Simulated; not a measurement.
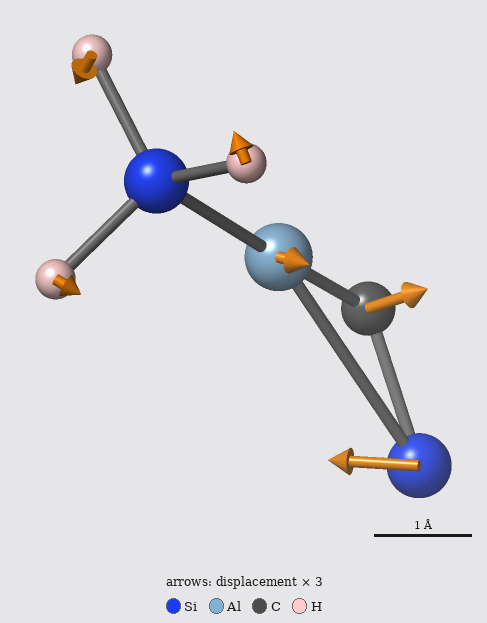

This is a relaxation of CH3AlSi2. The starting structure is drawn; orange arrows show the displacements, magnified 3 times. The two geometries are superimposed by the best rigid fit.

Style: ball-and-stick. Shown from a free direction.



Computed with RKS PBE0-D4/def2-TZVP. Settings: force threshold 0.005 eV/Å; at most 200 steps.

Question: What did the optimiser do to the structure, and how much energy did it gain?

Answer: The energy falls by 3.31 kJ/mol in 28 accepted moves (31 points after the start). Largest force component: 0.89 eV/Å at the start, 0.00073 eV/Å at the end. The line search rejected the trial steps at points 15, 22, 25 of the run, counted from 0. The forces were under the threshold at step 6 (counted from 0), but the run went on from there. The largest move after the best rigid fit is that of a Si atom, 0.33 Å. Largest moves by element: Si 0.33 Å, C 0.25 Å, H 0.15 Å, Al 0.13 Å. Near-neighbour distances that change, for instance: Al–Si 2.966 → 2.832 Å, C–Si 1.713 → 1.690 Å, Al–C 1.800 → 1.781 Å, H–Si 1.505 → 1.486 Å. Bond angles that change, for instance: Al–C–Si 115.1° → 109.3°, Si–Al–C 178.4° → 175.1°.

Cost: the PBE0-D4/def2-TZVP run behind this (7 atoms in its input) took 1.9 min of wall time on 2 threads of Arm Neoverse V1. Command: `dft run in.yaml --threads 2 --pin off --events-out ev --progress --plain --max-ram 4352MiB`. The host was shared, so the time is rough. The program was a development build.
